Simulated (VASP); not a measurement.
## Ge3B2C3: geometry relaxation (part 1 of 4)

- system: Ge3B2C3 (P-3m1, 8 atoms in the cell)
- method: Kohn-Sham DFT of a periodic cell, PBE, VASP PAW PBE potentials, recommended, no spin polarisation (VASP 6.6.1)

The structure was built on a prototype by a generator; it need not be a known phase. The run did not end well.

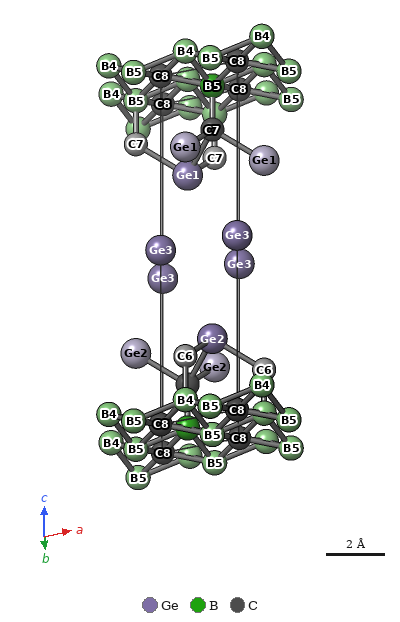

**Figure 1.** The structure as given in the input (ball-and-stick view of the cell of the calculation, seen at an oblique angle; neighbours outside the cell are drawn fainter; atoms are numbered from 1 in the order of the input). An atom can appear more than once, as a periodic image.

### INCAR
```
PREC     = Normal         # precision mode
ENCUT    = 520            # plane-wave cutoff, eV
EDIFF    = 1E-4           # SCF threshold, eV
ISMEAR   = 0              # smearing method
SIGMA    = 0.15           # smearing width, eV
LREAL    = F              # projectors in reciprocal space
LASPH    = T              # aspherical terms in the spheres
NELM     = 60             # most SCF steps
ALGO     = Fast           # electronic algorithm
ISIF     = 3              # what is computed and relaxed
LWAVE    = F              # write WAVECAR
LCHARG   = F              # write CHGCAR
GGA      = PE             # functional
IBRION   = 2              # ionic algorithm
NSW      = 24             # ionic steps
EDIFFG   = -0.08          # ionic threshold
```

### KPOINTS
```
regular mesh
0
Gamma
  6 6 2
```

### POSCAR
```
Ge3B2C3
1.0
    3.1000000000      0.0000000000      0.0000000000
   -1.5500000000      2.6846787500      0.0000000000
    0.0000000000      0.0000000000     12.7000000000
Ge B C
3 2 3
Direct
    0.3333333300      0.6666666700      0.7550000000
    0.6666666700      0.3333333300      0.2450000000
    0.0000000000      0.0000000000      0.5000000000
    0.3333333300      0.6666666700      0.0300000000
    0.6666666700      0.3333333300      0.9700000000
    0.3333333300      0.6666666700      0.1550000000
    0.6666666700      0.3333333300      0.8450000000
    0.0000000000      0.0000000000      0.0000000000
```

Run on 1 thread of AMD EPYC (Zen 5), 192 GiB of memory available, shared host.

Command:
```bash
cat potpaw_PBE.64/Ge_d/POTCAR potpaw_PBE.64/B/POTCAR potpaw_PBE.64/C/POTCAR > POTCAR
mpirun -np 1 vasp_std > vasp.out
```

### OSZICAR
```
N       E                     dE             d eps       ncg     rms          rms(c)
DAV:   1     0.586504275379E+03    0.58650E+03   -0.28860E+04  1180   0.395E+03
DAV:   2     0.657166288097E+02   -0.52079E+03   -0.50540E+03  1016   0.872E+02
DAV:   3    -0.424960627095E+02   -0.10821E+03   -0.10515E+03  1208   0.222E+02
DAV:   4    -0.502195471367E+02   -0.77235E+01   -0.75704E+01  1224   0.643E+01
DAV:   5    -0.504857754278E+02   -0.26623E+00   -0.26571E+00  1252   0.117E+01    0.112E+01
RMM:   6    -0.490915053798E+02    0.13943E+01   -0.19449E+01  1234   0.139E+01    0.725E+00
RMM:   7    -0.455908534647E+02    0.35007E+01   -0.44561E+00  1227   0.776E+00    0.322E+00
RMM:   8    -0.455680763708E+02    0.22777E-01   -0.66775E-01  1215   0.286E+00    0.192E+00
RMM:   9    -0.455465605191E+02    0.21516E-01   -0.14196E-01  1171   0.196E+00    0.685E-01
RMM:  10    -0.455410524100E+02    0.55081E-02   -0.50033E-02  1342   0.103E+00    0.181E-01
RMM:  11    -0.455416054180E+02   -0.55301E-03   -0.14539E-02  1305   0.520E-01    0.925E-02
RMM:  12    -0.455419745473E+02   -0.36913E-03   -0.38840E-03  1158   0.235E-01    0.459E-02
RMM:  13    -0.455420344670E+02   -0.59920E-04   -0.99947E-04   924   0.126E-01
   1 F= -.45542034E+02 E0= -.45517024E+02  d E =-.455420E+02
       N       E                     dE             d eps       ncg     rms          rms(c)
DAV:   1    -0.522112039112E+02   -0.66692E+01   -0.17865E+02  1244   0.124E+02    0.152E+01
RMM:   2    -0.477506237675E+02    0.44606E+01   -0.11923E+01  1199   0.334E+01    0.751E+00
RMM:   3    -0.464702336865E+02    0.12804E+01   -0.34756E+00  1213   0.145E+01    0.179E+00
RMM:   4    -0.464668737927E+02    0.33599E-02   -0.91718E-01  1271   0.810E+00    0.112E+00
RMM:   5    -0.464874759511E+02   -0.20602E-01   -0.26371E-01  1403   0.330E+00    0.888E-01
RMM:   6    -0.464872178240E+02    0.25813E-03   -0.27510E-02  1271   0.151E+00    0.314E-01
RMM:   7    -0.464874875395E+02   -0.26972E-03   -0.10277E-02  1375   0.669E-01    0.646E-02
RMM:   8    -0.464875465042E+02   -0.58965E-04   -0.19950E-03  1214   0.336E-01    0.475E-02
RMM:   9    -0.464875898910E+02   -0.43387E-04   -0.51605E-04   832   0.159E-01
   2 F= -.46487590E+02 E0= -.46461950E+02  d E =-.945555E+00
       N       E                     dE             d eps       ncg     rms          rms(c)
DAV:   1    -0.467855097845E+02   -0.29796E+00   -0.85217E+00  1256   0.360E+01    0.298E+00
RMM:   2    -0.466114418447E+02    0.17407E+00   -0.46546E-01  1209   0.692E+00    0.155E+00
RMM:   3    -0.465584019068E+02    0.53040E-01   -0.17566E-01  1213   0.396E+00    0.368E-01
RMM:   4    -0.465580281608E+02    0.37375E-03   -0.52130E-02  1325   0.145E+00    0.229E-01
RMM:   5    -0.465573977798E+02    0.63038E-03   -0.76500E-03  1296   0.735E-01    0.154E-01
RMM:   6    -0.465574498344E+02   -0.52055E-04   -0.19061E-03  1253   0.335E-01    0.730E-02
RMM:   7    -0.465573874077E+02    0.62427E-04   -0.45021E-04   891   0.143E-01
   3 F= -.46557387E+02 E0= -.46527154E+02  d E =-.101535E+01
       N       E                     dE             d eps       ncg     rms          rms(c)
DAV:   1    -0.478112611322E+02   -0.12538E+01   -0.15620E+02  1112   0.739E+01    0.611E+00
RMM:   2    -0.474145322067E+02    0.39673E+00   -0.48677E+00  1207   0.179E+01    0.305E+00
RMM:   3    -0.472315559670E+02    0.18298E+00   -0.13349E+00  1245   0.730E+00    0.108E+00
RMM:   4    -0.472351409930E+02   -0.35850E-02   -0.23930E-01  1321   0.331E+00    0.727E-01
RMM:   5    -0.472340305643E+02    0.11104E-02   -0.48141E-02  1367   0.136E+00    0.324E-01
RMM:   6    -0.472334453434E+02    0.58522E-03   -0.10228E-02  1281   0.555E-01    0.231E-01
RMM:   7    -0.472329616221E+02    0.48372E-03   -0.27156E-03  1101   0.257E-01    0.155E-01
RMM:   8    -0.472329816391E+02   -0.20017E-04   -0.18270E-03   982   0.195E-01    0.376E-02
RMM:   9    -0.472329406915E+02    0.40948E-04   -0.24559E-04   837   0.105E-01
   4 F= -.47232941E+02 E0= -.47212903E+02  d E =-.675553E+00
       N       E                     dE             d eps       ncg     rms          rms(c)
DAV:   1    -0.472335401913E+02   -0.55855E-03   -0.58254E-02  1296   0.153E+00    0.110E-01
RMM:   2    -0.472333783905E+02    0.16180E-03   -0.14441E-03  1084   0.317E-01    0.580E-02
RMM:   3    -0.472333361275E+02    0.42263E-04   -0.42294E-04   869   0.124E-01
   5 F= -.47233336E+02 E0= -.47213257E+02  d E =-.675949E+00
       N       E                     dE             d eps       ncg     rms          rms(c)
DAV:   1    -0.486107884578E+02   -0.13774E+01   -0.53447E+01  1260   0.894E+01    0.636E+00
RMM:   2    -0.478392153236E+02    0.77157E+00   -0.25352E+00  1212   0.162E+01    0.328E+00
RMM:   3    -0.476053705536E+02    0.23384E+00   -0.10639E+00  1225   0.983E+00    0.768E-01
RMM:   4    -0.476087735923E+02   -0.34030E-02   -0.29780E-01  1339   0.338E+00    0.549E-01
RMM:   5    -0.476012768015E+02    0.74968E-02   -0.38801E-02  1293   0.159E+00    0.372E-01
RMM:   6    -0.475992884110E+02    0.19884E-02   -0.11409E-02  1298   0.755E-01    0.149E-01
RMM:   7    -0.475993231034E+02   -0.34692E-04   -0.19101E-03  1199   0.298E-01    0.761E-02
RMM:   8    -0.475992632097E+02    0.59894E-04   -0.78978E-04  1061   0.255E-01
   6 F= -.47599263E+02 E0= -.47578973E+02  d E =-.365927E+00
       N       E                     dE             d eps       ncg     rms          rms(c)
DAV:   1    -0.477760738117E+02   -0.17675E+00   -0.74289E+00  1332   0.309E+01    0.241E+00
RMM:   2    -0.476634832556E+02    0.11259E+00   -0.32254E-01  1205   0.562E+00    0.124E+00
RMM:   3    -0.476305848152E+02    0.32898E-01   -0.12263E-01  1222   0.329E+00    0.374E-01
RMM:   4    -0.476282535208E+02    0.23313E-02   -0.38436E-02  1350   0.117E+00    0.201E-01
RMM:   5    -0.476272786844E+02    0.97484E-03   -0.45597E-03  1247   0.616E-01    0.137E-01
RMM:   6    -0.476270560545E+02    0.22263E-03   -0.20120E-03  1197   0.329E-01    0.455E-02
RMM:   7    -0.476270810391E+02   -0.24985E-04   -0.32686E-04   802   0.128E-01
   7 F= -.47627081E+02 E0= -.47606390E+02  d E =-.393745E+00
       N       E                     dE             d eps       ncg     rms          rms(c)
DAV:   1    -0.476356967738E+02   -0.86407E-02   -0.47142E-01  1308   0.734E+00    0.618E-01
RMM:   2    -0.476280933493E+02    0.76034E-02   -0.19067E-02  1198   0.134E+00    0.317E-01
RMM:   3    -0.476259816059E+02    0.21117E-02   -0.71821E-03  1218   0.775E-01    0.103E-01
RMM:   4    -0.476257059171E+02    0.27569E-03   -0.21454E-03  1225   0.281E-01    0.506E-02
RMM:   5    -0.476256470360E+02    0.58881E-04   -0.33996E-04   778   0.176E-01
   8 F= -.47625647E+02 E0= -.47605061E+02  d E =-.392311E+00
       N       E                     dE             d eps       ncg     rms          rms(c)
DAV:   1    -0.476299792211E+02   -0.42733E-02   -0.14132E-01  1364   0.413E+00    0.342E-01
RMM:   2    -0.476276499091E+02    0.23293E-02   -0.59145E-03  1197   0.760E-01    0.175E-01
RMM:   3    -0.476270028831E+02    0.64703E-03   -0.22904E-03  1209   0.450E-01    0.534E-02
RMM:   4    -0.476269304892E+02    0.72394E-04   -0.65728E-04  1015   0.154E-01
   9 F= -.47626930E+02 E0= -.47606281E+02  d E =-.393594E+00
       N       E                     dE             d eps       ncg     rms          rms(c)
DAV:   1    -0.477952675861E+02   -0.16826E+00   -0.14790E+01  1244   0.286E+01    0.213E+00
RMM:   2    -0.477153237538E+02    0.79944E-01   -0.32085E-01  1219   0.485E+00    0.113E+00
RMM:   3    -0.476890909846E+02    0.26233E-01   -0.12302E-01  1223   0.297E+00    0.234E-01
RMM:   4    -0.476902058946E+02   -0.11149E-02   -0.31657E-02  1278   0.164E+00    0.179E-01
RMM:   5    -0.476909994764E+02   -0.79358E-03   -0.96179E-03  1363   0.689E-01    0.121E-01
RMM:   6    -0.476910831047E+02   -0.83628E-04   -0.80970E-04  1060   0.254E-01
  10 F= -.47691083E+02 E0= -.47670134E+02  d E =-.641526E-01
       N       E                     dE             d eps       ncg     rms          rms(c)
DAV:   1    -0.478152862879E+02   -0.12429E+00   -0.14574E+01  1260   0.286E+01    0.212E+00
RMM:   2    -0.477360996682E+02    0.79187E-01   -0.31785E-01  1215   0.484E+00    0.113E+00
RMM:   3    -0.477094825909E+02    0.26617E-01   -0.12166E-01  1220   0.295E+00    0.236E-01
RMM:   4    -0.477108473768E+02   -0.13648E-02   -0.31367E-02  1280   0.160E+00    0.194E-01
RMM:   5    -0.477115264500E+02   -0.67907E-03   -0.91485E-03  1329   0.692E-01    0.122E-01
RMM:   6    -0.477116329101E+02   -0.10646E-03   -0.10800E-03  1072   0.318E-01    0.365E-02
RMM:   7    -0.477116332243E+02   -0.31426E-06   -0.42662E-04   819   0.178E-01
  11 F= -.47711633E+02 E0= -.47690925E+02  d E =-.847027E-01
       N       E                     dE             d eps       ncg     rms          rms(c)
DAV:   1    -0.477573771583E+02   -0.45744E-01   -0.33058E+00  1204   0.124E+01    0.665E-01
RMM:   2    -0.477523555747E+02    0.50216E-02   -0.53870E-02  1192   0.184E+00    0.353E-01
RMM:   3    -0.477503426300E+02    0.20129E-02   -0.13800E-02  1234   0.990E-01    0.118E-01
RMM:   4    -0.477503119985E+02    0.30632E-04   -0.36403E-03  1209   0.435E-01    0.732E-02
RMM:   5    -0.477503350388E+02   -0.23040E-04   -0.73593E-04   954   0.222E-01
  12 F= -.47750335E+02 E0= -.47729682E+02  d E =-.387018E-01
       N       E                     dE             d eps       ncg     rms          rms(c)
DAV:   1    -0.478991019718E+02   -0.14879E+00   -0.29224E+01  1204   0.359E+01    0.193E+00
RMM:   2    -0.478724622579E+02    0.26640E-01   -0.57266E-01  1191   0.705E+00    0.118E+00
RMM:   3    -0.478499556041E+02    0.22507E-01   -0.15560E-01  1203   0.343E+00    0.458E-01
RMM:   4    -0.478494201481E+02    0.53546E-03   -0.51055E-02  1215   0.160E+00    0.229E-01
RMM:   5    -0.478494944718E+02   -0.74324E-04   -0.14226E-02  1234   0.131E+00    0.146E-01
RMM:   6    -0.478497886853E+02   -0.29421E-03   -0.48846E-03  1255   0.500E-01    0.413E-02
RMM:   7    -0.478497408065E+02    0.47879E-04   -0.10472E-03  1081   0.320E-01    0.328E-02
RMM:   8    -0.478497503294E+02   -0.95229E-05   -0.14515E-04   637   0.103E-01
  13 F= -.47849750E+02 E0= -.47828501E+02  d E =-.138117E+00
       N       E                     dE             d eps       ncg     rms          rms(c)
DAV:   1    -0.482082656271E+02   -0.35852E+00   -0.12005E+02  1224   0.759E+01    0.416E+00
RMM:   2    -0.480594247282E+02    0.14884E+00   -0.24066E+00  1191   0.138E+01    0.220E+00
RMM:   3    -0.479947494803E+02    0.64675E-01   -0.47001E-01  1206   0.519E+00    0.110E+00
RMM:   4    -0.479775096348E+02    0.17240E-01   -0.14704E-01  1222   0.275E+00    0.479E-01
RMM:   5    -0.479775441156E+02   -0.34481E-04   -0.31176E-02  1246   0.197E+00    0.227E-01
RMM:   6    -0.479785922285E+02   -0.10481E-02   -0.13461E-02  1393   0.807E-01    0.858E-02
RMM:   7    -0.479785938919E+02   -0.16634E-05   -0.10407E-03  1063   0.222E-01    0.387E-02
RMM:   8    -0.479786069220E+02   -0.13030E-04   -0.19582E-04   727   0.108E-01
  14 F= -.47978607E+02 E0= -.47957227E+02  d E =-.266974E+00
       N       E                     dE             d eps       ncg     rms          rms(c)
DAV:   1    -0.478349387025E+02    0.14366E+00   -0.61118E+02  1388   0.239E+02    0.882E+00
RMM:   2    -0.479927754321E+02   -0.15784E+00   -0.18699E+01  1185   0.314E+01    0.420E+00
RMM:   3    -0.479516441562E+02    0.41131E-01   -0.32250E+00  1207   0.146E+01    0.234E+00
RMM:   4    -0.479070320413E+02    0.44612E-01   -0.80003E-01  1237   0.651E+00    0.114E+00
RMM:   5    -0.479176074069E+02   -0.10575E-01   -0.22839E-01  1248   0.489E+00    0.510E-01
RMM:   6    -0.479223756761E+02   -0.47683E-02   -0.78721E-02  1337   0.194E+00    0.174E-01
RMM:   7    -0.479236943026E+02   -0.13186E-02   -0.15677E-02  1306   0.100E+00    0.694E-02
RMM:   8    -0.479239151997E+02   -0.22090E-03   -0.38696E-03  1169   0.451E-01    0.326E-02
RMM:   9    -0.479239693180E+02   -0.54118E-04   -0.69209E-04   912   0.187E-01
  15 F= -.47923969E+02 E0= -.47897803E+02  d E =-.212336E+00
       N       E                     dE             d eps       ncg     rms          rms(c)
DAV:   1    -0.481641277863E+02   -0.24021E+00   -0.26240E+02  1488   0.169E+02    0.542E+00
RMM:   2    -0.480869043771E+02    0.77223E-01   -0.58811E+00  1191   0.225E+01    0.269E+00
RMM:   3    -0.480068411752E+02    0.80063E-01   -0.11500E+00  1199   0.865E+00    0.845E-01
RMM:   4    -0.480074679605E+02   -0.62679E-03   -0.20328E-01  1275   0.327E+00    0.354E-01
RMM:   5    -0.480098072513E+02   -0.23393E-02   -0.42956E-02  1336   0.157E+00    0.277E-01
RMM:   6    -0.480096842589E+02    0.12299E-03   -0.73775E-03  1259   0.691E-01    0.933E-02
RMM:   7    -0.480097861376E+02   -0.10188E-03   -0.18334E-03  1186   0.285E-01    0.397E-02
RMM:   8    -0.480098052435E+02   -0.19106E-04   -0.27688E-04   771   0.116E-01
  16 F= -.48009805E+02 E0= -.47987832E+02  d E =-.298172E+00
       N       E                     dE             d eps       ncg     rms          rms(c)
DAV:   1    -0.482025217611E+02   -0.19274E+00   -0.29737E+01  1176   0.348E+01    0.241E+00
RMM:   2    -0.481184254160E+02    0.84096E-01   -0.47453E-01  1208   0.607E+00    0.134E+00
RMM:   3    -0.480921168341E+02    0.26309E-01   -0.11000E-01  1207   0.241E+00    0.692E-01
RMM:   4    -0.480842356288E+02    0.78812E-02   -0.32707E-02  1283   0.136E+00    0.187E-01
RMM:   5    -0.480841567904E+02    0.78838E-04   -0.54804E-03  1314   0.561E-01    0.781E-02
RMM:   6    -0.480842434507E+02   -0.86660E-04   -0.11894E-03  1080   0.223E-01    0.387E-02
RMM:   7    -0.480842538532E+02   -0.10403E-04   -0.22371E-04   718   0.107E-01
  17 F= -.48084254E+02 E0= -.48060785E+02  d E =-.744486E-01
       N       E                     dE             d eps       ncg     rms          rms(c)
DAV:   1    -0.482102884951E+02   -0.12605E+00   -0.23350E+01  1248   0.306E+01    0.215E+00
RMM:   2    -0.481463823614E+02    0.63906E-01   -0.36921E-01  1208   0.560E+00    0.121E+00
RMM:   3    -0.481243329974E+02    0.22049E-01   -0.82871E-02  1212   0.212E+00    0.669E-01
RMM:   4    -0.481164279800E+02    0.79050E-02   -0.28491E-02  1239   0.128E+00    0.161E-01
RMM:   5    -0.481165246922E+02   -0.96712E-04   -0.55476E-03  1321   0.596E-01    0.717E-02
RMM:   6    -0.481165967913E+02   -0.72099E-04   -0.10568E-03  1084   0.216E-01    0.344E-02
RMM:   7    -0.481166092156E+02   -0.12424E-04   -0.20166E-04   697   0.102E-01
  18 F= -.48116609E+02 E0= -.48090082E+02  d E =-.106804E+00
       N       E                     dE             d eps       ncg     rms          rms(c)
DAV:   1    -0.485354858276E+02   -0.41889E+00   -0.96274E+01  1448   0.674E+01    0.435E+00
RMM:   2    -0.482625533189E+02    0.27293E+00   -0.13901E+00  1205   0.886E+00    0.243E+00
RMM:   3    -0.481758543339E+02    0.86699E-01   -0.29764E-01  1201   0.391E+00    0.125E+00
RMM:   4    -0.481485289507E+02    0.27325E-01   -0.86106E-02  1266   0.209E+00    0.324E-01
RMM:   5    -0.481484296415E+02    0.99309E-04   -0.15885E-02  1277   0.107E+00    0.136E-01
RMM:   6    -0.481488476335E+02   -0.41799E-03   -0.47467E-03  1267   0.446E-01    0.737E-02
RMM:   7    -0.481488801316E+02   -0.32498E-04   -0.65592E-04  1024   0.198E-01
  19 F= -.48148880E+02 E0= -.48131004E+02  d E =-.139075E+00
       N       E                     dE             d eps       ncg     rms          rms(c)
DAV:   1    -0.482993978191E+02   -0.15055E+00   -0.12401E+01  1120   0.237E+01    0.200E+00
RMM:   2    -0.482458479293E+02    0.53550E-01   -0.27742E-01  1207   0.454E+00    0.118E+00
RMM:   3    -0.482201526570E+02    0.25695E-01   -0.85529E-02  1213   0.235E+00    0.314E-01
RMM:   4    -0.482197568778E+02    0.39578E-03   -0.21985E-02  1223   0.116E+00    0.145E-01
RMM:   5    -0.482199353876E+02   -0.17851E-03   -0.46889E-03  1275   0.513E-01    0.766E-02
RMM:   6    -0.482199943976E+02   -0.59010E-04   -0.76678E-04  1024   0.231E-01
  20 F= -.48219994E+02 E0= -.48206426E+02  d E =-.711143E-01
       N       E                     dE             d eps       ncg     rms          rms(c)
DAV:   1    -0.491001598517E+02   -0.88022E+00   -0.11055E+02  1132   0.716E+01    0.629E+00
RMM:   2    -0.485589446299E+02    0.54122E+00   -0.22816E+00  1201   0.130E+01    0.360E+00
RMM:   3    -0.483180202185E+02    0.24092E+00   -0.63962E-01  1208   0.569E+00    0.905E-01
RMM:   4    -0.483170479957E+02    0.97222E-03   -0.14728E-01  1224   0.326E+00    0.440E-01
RMM:   5    -0.483188473161E+02   -0.17993E-02   -0.35114E-02  1289   0.132E+00    0.224E-01
```

The PBE cell relaxation behind this (8 atoms in its input) lasted 4.4 min of wall time on one MPI rank of AMD EPYC 9R45 (Zen 5). The machine was shared with other jobs, which can slow a run.
